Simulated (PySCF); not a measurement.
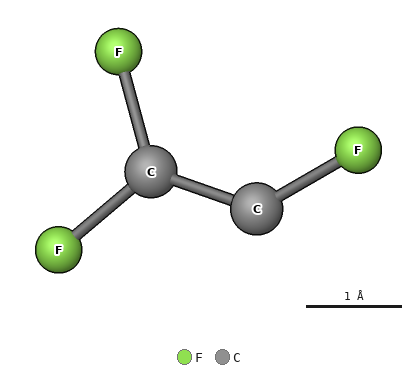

Fig. 1: The input geometry (ball-and-stick view, seen at a tilt). Bond lengths as drawn: C–C 1.30 Å and C–F 1.30 to 1.34 Å.

**Run report: C2F3, geometry relaxation**

- system: C2F3, multiplicity 2
- method: PBE0-D3(BJ)/def2-SVP geometry optimisation, gas phase (PySCF 2.14.0)

The program's output
```
step   0  E = -374.93717836  max force = 0.038089
step   1  E = -374.93706539  max force = 0.017962
step   2  E = -374.93757741  max force = 0.010624
step   3  E = -374.93872897  max force = 0.004497
step   4  E = -374.93880529  max force = 0.001489
step   5  E = -374.93879731  max force = 0.001758
step   6  E = -374.93881901  max force = 0.000121
optimisation converged
```

Trajectory as extended XYZ (Å, eV, eV/Å), 7 frames, from step=0 to step=6
```
5
Properties=species:S:1:pos:R:3:forces:R:3 step=0 energy=-10202.56029
F     0.0867    2.4923   -1.0246   -0.0964  -1.0683   0.4397
C    -0.2877    1.2853   -0.5680   -0.9084   1.9586  -0.8788
F    -1.6003    1.1659   -0.6374    0.5502  -0.1385   0.0973
C     0.4992    0.3508   -0.1184    1.0415  -0.9462   0.4729
F     1.7894    0.2516    0.0342   -0.5870   0.1943  -0.1311
5
Properties=species:S:1:pos:R:3:forces:R:3 step=1 energy=-10202.55722
F     0.5383    2.3561   -0.8794   -0.2995   0.5465  -0.2550
C    -0.2700    1.3581   -0.6035    0.9236  -0.7160   0.4198
F    -1.5245    1.5888   -0.8353   -0.2161   0.1225  -0.0745
C     0.2435    0.2353   -0.1131   -0.3782   0.1803  -0.1339
F     1.4999    0.0074    0.1164   -0.0298  -0.1334   0.0436
5
Properties=species:S:1:pos:R:3:forces:R:3 step=2 energy=-10202.57115
F     0.4718    2.4088   -0.9072    0.3986  -0.1413   0.1026
C    -0.2468    1.3486   -0.5951    0.3195   0.4575  -0.1171
F    -1.4981    1.6058   -0.8374   -0.5227  -0.5463   0.1400
C     0.2566    0.2237   -0.1081   -0.1223   0.3338  -0.1581
F     1.5036   -0.0411    0.1329   -0.0731  -0.1037   0.0325
5
Properties=species:S:1:pos:R:3:forces:R:3 step=3 energy=-10202.60249
F     0.4846    2.4325   -0.9137   -0.1939  -0.2312   0.0790
C    -0.2377    1.3717   -0.5978    0.2014   0.1957  -0.0896
F    -1.5112    1.5551   -0.8195   -0.0818   0.0353   0.0010
C     0.2582    0.2454   -0.1185    0.1513   0.0379  -0.0075
F     1.4933   -0.0588    0.1345   -0.0771  -0.0376   0.0172
5
Properties=species:S:1:pos:R:3:forces:R:3 step=4 energy=-10202.60456
F     0.4741    2.4379   -0.9130   -0.0648  -0.0523  -0.0028
C    -0.2349    1.3721   -0.6063    0.0766   0.0613   0.0648
F    -1.5141    1.5517   -0.8095   -0.0155   0.0016  -0.0411
C     0.2665    0.2484   -0.1264    0.0407  -0.0054   0.0009
F     1.4955   -0.0643    0.1402   -0.0370  -0.0051  -0.0218
5
Properties=species:S:1:pos:R:3:forces:R:3 step=5 energy=-10202.60435
F     0.4647    2.4419   -0.9151    0.0463   0.0893  -0.0036
C    -0.2342    1.3777   -0.5960   -0.0174  -0.0904  -0.0389
F    -1.5142    1.5448   -0.8134    0.0050   0.0008   0.0331
C     0.2722    0.2526   -0.1250   -0.0429  -0.0238   0.0033
F     1.4987   -0.0712    0.1346    0.0090   0.0241   0.0061
5
Properties=species:S:1:pos:R:3:forces:R:3 step=6 energy=-10202.60494
F     0.4668    2.4421   -0.9132   -0.0021   0.0024   0.0042
C    -0.2340    1.3749   -0.6004    0.0024   0.0015   0.0004
F    -1.5142    1.5462   -0.8103   -0.0028   0.0001  -0.0012
C     0.2704    0.2501   -0.1267    0.0010  -0.0062  -0.0010
F     1.4982   -0.0677    0.1356    0.0015   0.0022  -0.0024
```

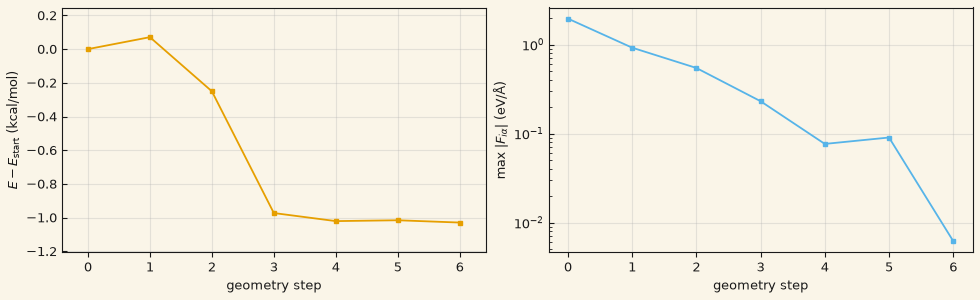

Fig. 2: Progress of the relaxation, step by step (steps are counted from 0).

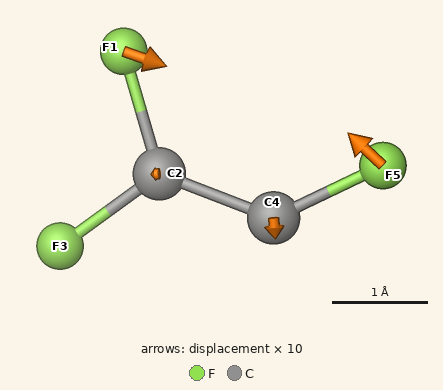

Fig. 3: The starting structure with the displacements as orange arrows, magnified 10 times (ball-and-stick view, seen at a tilt). The two geometries are laid on each other by the best rigid fit. The largest move after the best rigid fit is that of F5, 0.052 Å. Largest moves by element: F 0.052 Å, C 0.024 Å. Among the contacts that change: F1–C2 1.344 → 1.315 Å, C2–C4 1.302 → 1.321 Å, C2–F3 1.320 → 1.309 Å, C4–F5 1.303 → 1.295 Å. Among the angles that change: C2–C4–F5 133.9° → 130.1°, F1–C2–F3 109.9° → 112.2°. After 6 geometry steps the energy has fallen by 1.03 kcal/mol. Largest force component: 2 eV/Å at the start, 0.0062 eV/Å at the end. (Atoms are counted from 1 in the order of the input.)

This output came from the following input.

The input
```
{"job": {"xc": "PBE0", "basis": "def2-SVP", "d3": "d3bj", "grid": 1, "kind": "geom"}, "charge": 0, "multiplicity": 2}
F      0.086655     2.492324    -1.024559
C     -0.287650     1.285247    -0.567995
F     -1.600351     1.165866    -0.637377
C      0.499155     0.350816    -0.118444
F      1.789396     0.251619     0.034212
```

The first line tells a small driver script what to run in PySCF; the rest is the geometry in Å.

Command:
```bash
OMP_NUM_THREADS=1 python <driver script> task.json out
```

Summary

```json
{"quantity": "outcome", "value": "converged"}
{"quantity": "total energy", "value": "−374.938819 hartree"}
{"quantity": "⟨S²⟩", "value": "0.765"}
{"quantity": "dipole moment", "value": "0.29 D"}
{"quantity": "point group", "value": "Cs"}
{"quantity": "hardware", "value": "1 CPU thread, shared host"}
{"quantity": "wall time", "value": "13 s"}
{"quantity": "peak memory", "value": "0.43 GiB"}
```

Hardware used: one thread of Arm Neoverse V1. The machine was shared with other jobs.
